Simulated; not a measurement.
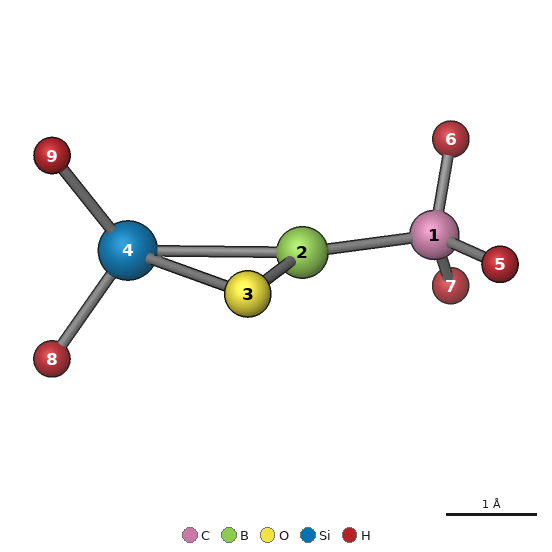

The view is orthographic, and the bar gives the scale. The computed structure is the end point of a PBE-D4/def2-SVP optimisation. No frequency run is at hand to confirm it as a minimum.

Reconstruct the coordinates (Å) as seen: x to the right, y up, z towards the viewer, origin at the mean of the atomic positions.

```xyz
9
CH5BOSi
C    1.60   0.15  -0.36
B    0.13  -0.05   0.11
O   -0.48  -0.51   1.21
Si  -1.81  -0.02   0.06
H    2.33  -0.18   0.41
H    1.78   1.22  -0.60
H    1.78  -0.42  -1.30
H   -2.66  -1.23  -0.24
H   -2.66   1.03   0.71
```

Timing: the run behind this (9 atoms in its input) took 11 s of wall time on 2 threads of Arm Neoverse V1. The host was shared with other jobs. The program was a development build.
